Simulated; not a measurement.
**C₂H₇NSi (SMILES CN=C[SiH3]): density, localisation and related maps**

```xyz
11

C    -0.7723    1.4420   -0.1782
N    -1.4107    0.1568   -0.2305
C    -0.7174   -0.8913   -0.0795
Si    1.1572   -1.0392    0.2255
H    -0.9594    1.9677   -1.1187
H    -1.2392    2.0364    0.6121
H     0.3134    1.4129   -0.0016
H    -1.2746   -1.8336   -0.1312
H     1.5595   -0.3693    1.4910
H     1.9411   -0.4515   -0.8934
H     1.4677   -2.4880    0.3252
```

Geometry: PBE0-D4/def2-TZVP.

Method: RKS PBE0-D4/def2-TZVPP.

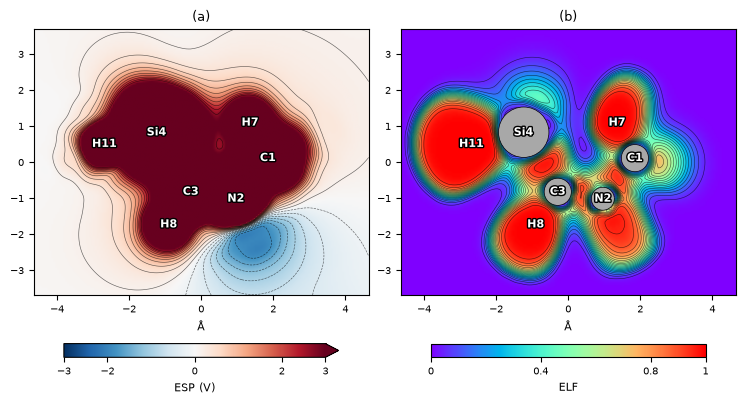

Figure 1. (a) molecular electrostatic potential; (b) ELF on the plane of atoms N2, C3 and Si4. Grey discs cover the atomic cores in the ELF map.

Question: What does the map show?

Answer:
- Atoms in the plane: C, N, Si and H.
- C–N (1.27 Å): the ELF peaks at about 0.90 between the atoms: a multiple bond.
- C–Si (1.90 Å): the ELF peaks at about 1 between the atoms: a shared electron pair.
- C–H (1.10 Å): the ELF climbs to about 1 towards the hydrogen, as it does in any bond to H; an ordinary covalent bond to hydrogen.
- C–N (1.44 Å): the ELF peaks at about 0.95 between the atoms: a shared electron pair.
- Si–H (1.49 Å): the ELF climbs to about 1 towards the hydrogen.
- The ELF also peaks beside N2, away from the bonds: lone-pair regions.
- In this plane, outside the dense part of the molecule, the potential is most negative (−2.0 V) near N2.

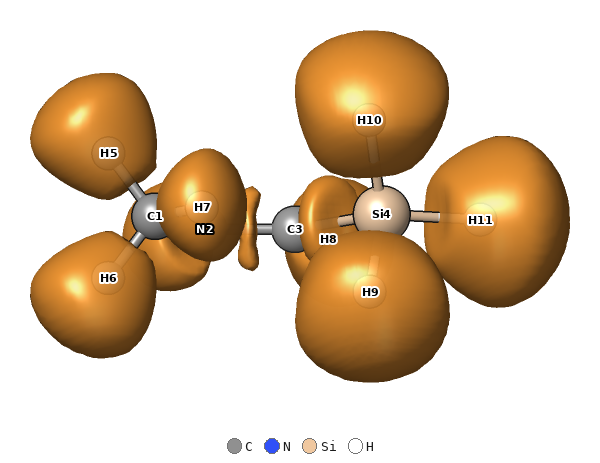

Figure 2. Isosurface of the electron localisation function at 0.85 (orange), seen from one side. Only the valence region is drawn (cores and ρ < 0.01 e/Å³ removed).

Question: What do the ELF domains correspond to?

Answer: The ELF exceeds this value in two regions between bonded C–N atoms (shared pairs), one region between bonded C–Si atoms (shared pairs), seven regions around hydrogen nuclei and one lobe on N, pointing away from the bonds (lone pairs).

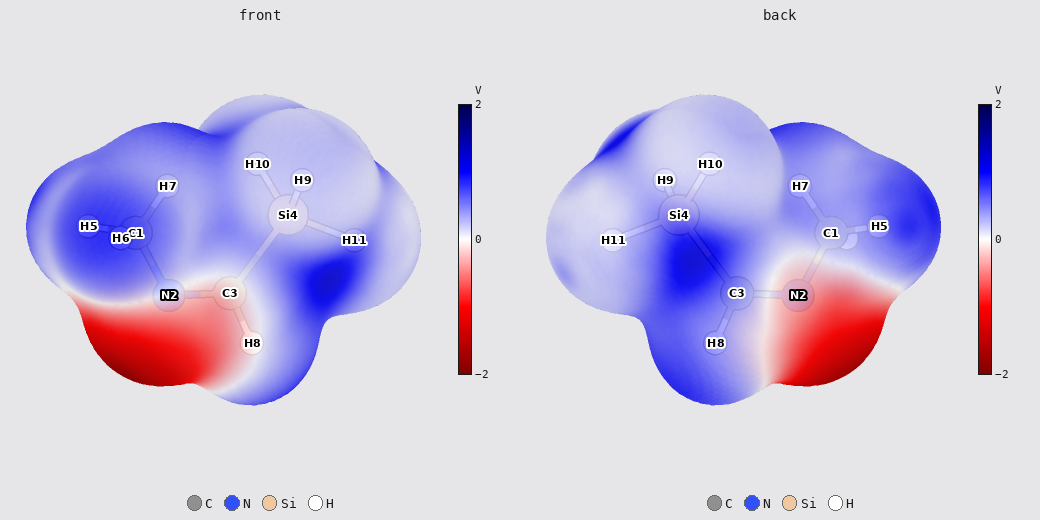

Figure 3. The electrostatic potential painted on the density surface at 0.002 e/bohr³, seen from the front and from behind; the colour scale runs from red (negative) to blue (positive).

Question: Which sites attract a positive test charge, and which a negative one?

Answer: A positive charge is drawn to the negative regions and a negative charge to the positive ones. The most negative region (about −1.7 V) lies over N2, the most positive (about +1.2 V) over Si4. N2 is a likely acceptor of a hydrogen bond.

Cost: the PBE0-D4/def2-TZVPP single point behind this (11 atoms in its input) took 3.8 s of wall time on 2 threads of Arm Neoverse V1. Launch command: `dft run in.yaml --threads 2 --pin off --events-out ev --progress --plain --max-ram 4352MiB`. The host was shared with other jobs. The program was a development build.
